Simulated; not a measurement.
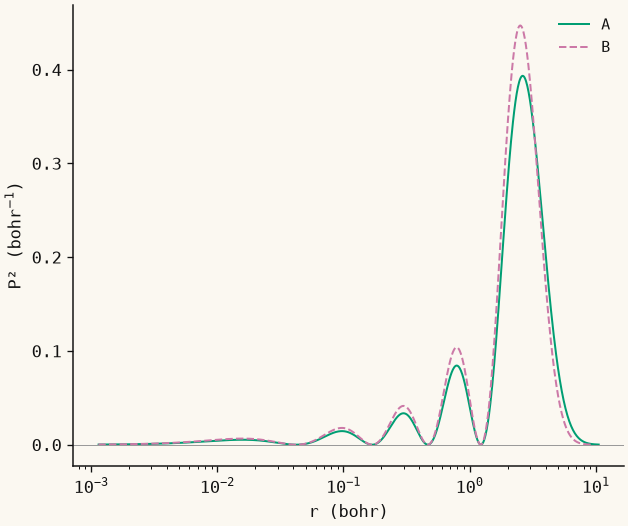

Two charge states of ruthenium were computed: Ru in [Kr] 4d6 5s2 (open shells shared over both j by 2j + 1); Ru⁺ in [Kr] 4d6 5s1 (open shells shared over both j by 2j + 1). Level of theory: Dirac Kohn-Sham, PBEsol, spin-unpolarised, spherical densities, finite nucleus. Computed with the in-house radial solver.

The plot shows P² of the 5s orbital in both runs (large components where relativistic).

> Which curve belongs to which run?

A is Ru in [Kr] 4d6 5s2 (open shells shared over both j by 2j + 1) (⟨r⟩ = 3.18 bohr, eigenvalue −5.23 eV); B is Ru⁺ in [Kr] 4d6 5s1 (open shells shared over both j by 2j + 1) (⟨r⟩ = 2.92 bohr, eigenvalue −11.8 eV). Fewer electrons screen less, so the orbital shrinks.

Two timed runs behind this took 0.13 s of wall time each, on one thread (processor not recorded).
